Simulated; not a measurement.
# Single-point calculation of Pd

The run: single-point calculation of Pd (2 atoms in the cell). Method and program: DFT, PBE, PAW with the program's default frozen-core files, scalar-relativistic, no spin polarisation.

It belongs to a series of runs on one base structure; here: bulk in the slab's orientation, PAW files. Figures and captions count atoms from 1; the log counts them from 0 in places.

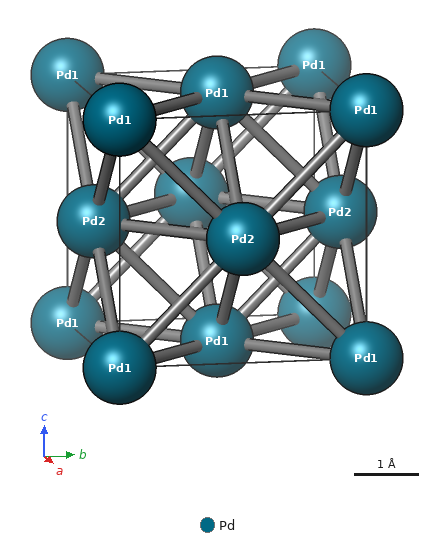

The input geometry (ball-and-stick view of the cell 2 times as large as that of the calculation, set on its symmetry axes, seen slightly off an axis; atoms are numbered from 1 in the order of the input). Near neighbours in the crystal (not all of them lie inside the picture): Pd has 12 Pd at 2.79 Å.

Input file:
```yaml
crystal:
  lattice:
    - [-1.9730522008, 1.9730522008, 0.0]
    - [0.0, 0.0, 3.9461044017]
    - [1.9730522008, 1.9730522008, 0.0]
  atoms:
    - { symbol: Pd, position: [0.0, 0.0, 0.0] }
    - { symbol: Pd, position: [0.5, 0.5, 0.5] }
kpoints:
  mp_grid: { grid: [12, 8, 12] }
scf:
  occupations: { method: fermi_dirac, width: 0.1 }
hamiltonian:
  xc: pbe
  pseudopotentials: { kind: paw }
output:
  forces: true
  stress: true
  eigenvalues: true
```

Run on 1 thread of Arm Neoverse V1, 24 GiB of memory available, shared host.

Launched with:
```bash
dft run input.yaml --threads 1 --pin off --max-ram 3584MiB --backend cpu --events-out ev --progress --plain --runs-dir out
```

The program's output:
```
Engine: dft, aarch64-unknown-linux-gnu
Pseudopotentials: kind: paw
Pseudopotential: Pd, paw, valence charge 18, recommended cutoff 420 eV (normal), Pd.paw
Functional definition: PBE
  parameter kappa = 0.804
  parameter beta = 0.06672455060314922
  exchange = pbe_x(kappa = kappa, mu = beta*pi^2/3)
  correlation = pbe_c(beta = beta)
Crystal: 2 atoms, lattice volume = 30.724 Å³
Basis set: ecut = 420 eV, 609 PW (Γ), exchange–correlation on 40×54×40 points (8 copies of the dense FFT grid, shifted against one another)
Bands: 22, of which v1, the nominal top of the filled ones, is band 18 counted from 1 (17 counted from 0)
Symmetry: 32 space group operations
Space group: Fm-3m (ITA 225), of the structure as read, at distance tolerance 3.1e-5 Å
k-points: 140 of 1152
Non-local potential: Pd, projectors of the file, l = 0: 2, l = 1: 2, l = 2: 2, l = 3: 1
PAW form: soft (Blöchl's): semilocal exchange-correlation on the pseudo side does not see the compensation charge
PAW one-centre angular grid: Pd, 590 points (default); XC on 64 Gauss nodes
Initial density: superposition of atomic densities (neutral atoms: chi_scale 0, normalization atom), corrected by the library's trained network
Initial wavefunctions: pseudopotential atomic-orbital guess
Functional: x = pbe(κ = 0.804, μ = 0.2195149727645171), c = pbe(β = 0.06672455060314922)
SCF iter   1: F=—  HF=-13945.773649 eV  |F-HF|=—  |Δ(HF+E_count)|=         —  Δρ=3.26e-3  dr2=1.76e-3  ethr=1.77e-3  ⟨swp⟩=5.0  Hψ=13752  notcnv=0
preconditioner: auto → Kerker (q_TF=auto, 2.801 Å⁻¹)  [metal: Δε(μ)=0.037 eV  Ē_g=9.130 eV  σ=0.100 eV  W_gap=0.09  n_scr=14 (ndim 8)  ℏωp=30.0 eV  f_vac=0.000  D(μ)=4.17/eV (n_scr^D=58)]
SCF iter   2: F=—  HF=-13945.773751 eV  |F-HF|=—  |Δ(HF+E_count)|=   1.02e-4  Δρ=1.65e-3  dr2=3.81e-4  ethr=4.88e-6  ⟨swp⟩=1.1  Hψ=4284  notcnv=0
SCF iter   3: F=—  HF=-13945.773915 eV  |F-HF|=—  |Δ(HF+E_count)|=   1.64e-4  Δρ=2.96e-4  dr2=1.94e-5  ethr=1.06e-6  ⟨swp⟩=2.5  Hψ=4415  notcnv=0
SCF iter   4: F=—  HF=-13945.773945 eV  |F-HF|=—  |Δ(HF+E_count)|=   3.05e-5  Δρ=6.97e-5  dr2=9.46e-7  ethr=5.39e-8  ⟨swp⟩=2.5  Hψ=4428  notcnv=0
iter 5 did not close the SCF: its close was put off for the readings that it lacked (scf_convergence_deferred on its scf_iter line)
SCF iter   5: F=-13945.773946 eV  HF=-13945.773946 eV  |F-HF|=1.48e-8  |Δ(HF+E_count)|=   3.68e-7  Δρ=1.34e-5  dr2=3.62e-8  ethr=2.63e-9  ⟨swp⟩=1.4  Hψ=3311  notcnv=0
SCF iter   6: F=-13945.773946 eV  HF=-13945.773946 eV  |F-HF|=5.07e-10  |Δ(HF+E_count)|=   1.60e-8  Δρ=2.68e-6  dr2=1.78e-9  ethr=1.01e-10  ⟨swp⟩=2.0  Hψ=9888  notcnv=0
SCF 1 converged in 6 iterations: F = -13945.773946 eV  dr2 = 1.78e-9
  greatest PAW one-centre occupation: 0.999 electrons in one spin orbital (limit 2), on the Pd atom at site 1 (counted from 0), in its partial waves of l = 0
```

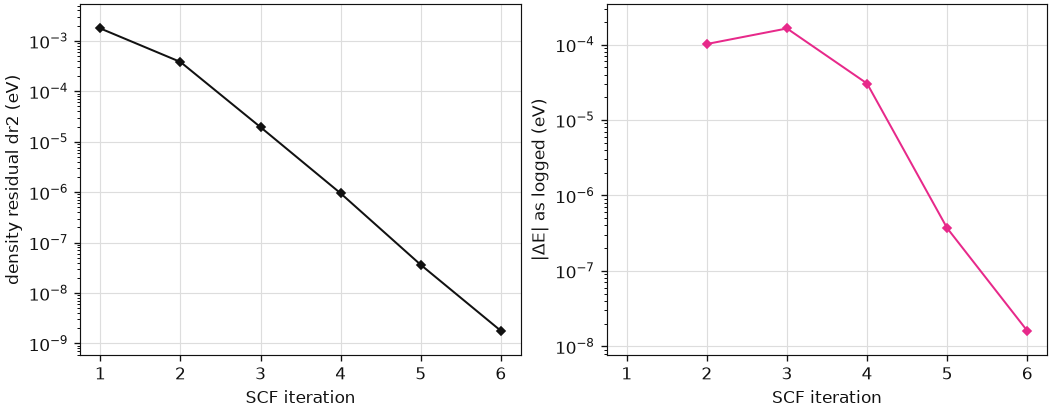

Convergence of the self-consistent field: density residual dr2 and size of the energy change against the SCF iteration. The residual falls at every step.

```
SCF converged after 6 iterations
Free energy (F): -13945.773946 eV
Harris-Foulkes:  -13945.773946 eV  (|F-HF|=5.07e-10)
Internal energy: -13945.642670 eV  (E = F + TS)
E sigma→0 (E₀):  -13945.708308 eV
Entropy (-TS):   -0.131275 eV (-65.638 meV/atom)
Fermi energy:    18.777812 eV
--- Per-component energies (eV) ---
  E_band       = -305.929052
  E_kinetic    = 1026.112106
  E_local      = -3611.277685  (includes V_loc(G=0)·N_el)
  E_nonlocal   = 434.421727
  E_hartree    = 1463.052039
  E_xc         = -336.891480
  E_vxc        = -422.623794  (∫ρ·V_xc dr)
  E_paw        = -7500.370497  (= ΣΔE_a)
  E_vpaw       = -658.668413  (= ΣTr[D̂ρ^β])
  E_aug_tail   = 0.000406  (compensation charges beyond the density's cutoff)
  E_ewald      = -5420.689286
  E_smearing   = -0.131275  (= −TS)
  E_closure    = -0.000000  (closes the sum)
  Σ components = -13945.773946   (vs F -13945.773946, Δ=0.00e0)
--- Forces (eV/Å), atoms counted from 1 ---
  atom   1  Pd     0.00000000     0.00000000    -0.00000000
  atom   2  Pd    -0.00000000    -0.00000000    -0.00000000
  max |Σ_I F_I| component: 1.01e-29 eV/Å
--- Stress (GPa, compression-positive) ---
       -0.084576      -0.000000       0.000000
        0.000000      -0.084576       0.000000
       -0.000000       0.000000      -0.237038
  P = ⅓ Tr σ = -0.1354 GPa (-1.354 kbar)
--- Band table (eV; the first three rows and the last of 140) ---
  k-point 0: bands = ["-65.2517", "-65.1916", "-31.1176", "-30.9141", "-30.9141", "-30.7818", "-30.7807", "-30.7807", "11.9104", "13.6904", "13.9649", "16.0909", "16.0909", "16.0932", "17.5974", "17.5978", "18.6974", "19.0217", "19.0217", "22.0999", "29.0782", "31.7096"]
  k-point 1: bands = ["-65.2496", "-65.1916", "-31.1108", "-30.9245", "-30.9108", "-30.7957", "-30.7864", "-30.7820", "12.0731", "13.7882", "14.0606", "16.0275", "16.1404", "16.1623", "17.5400", "17.6037", "18.5662", "18.5770", "18.9730", "22.7200", "29.0390", "30.8295"]
  k-point 2: bands = ["-65.2439", "-65.1919", "-31.0911", "-30.9523", "-30.9014", "-30.8372", "-30.8001", "-30.7858", "12.5392", "14.0196", "14.3733", "15.8622", "16.2858", "16.3265", "17.3885", "17.6655", "17.7209", "18.2626", "18.8297", "24.0573", "28.5729", "29.3577"]
  k-point 139: bands = ["-65.1916", "-65.1916", "-31.0158", "-31.0158", "-31.0158", "-31.0158", "-30.9177", "-30.9177", "14.7000", "14.7000", "15.5829", "15.5829", "15.5829", "15.5829", "17.5157", "17.5157", "19.0257", "19.0257", "27.4347", "27.4347", "27.4347", "27.4347"]
```

Summary:

```tsv
quantity	value
outcome	converged
space group (tolerance 0.01 Å)	Fm-3m (225)
electrons treated	36
free energy	−13945.7739 eV
Fermi energy	18.778 eV
pressure	−0.14 GPa
largest force (length of the vector)	under 0.001 eV/Å
wall time	4 s
peak memory	0.33 GiB
```
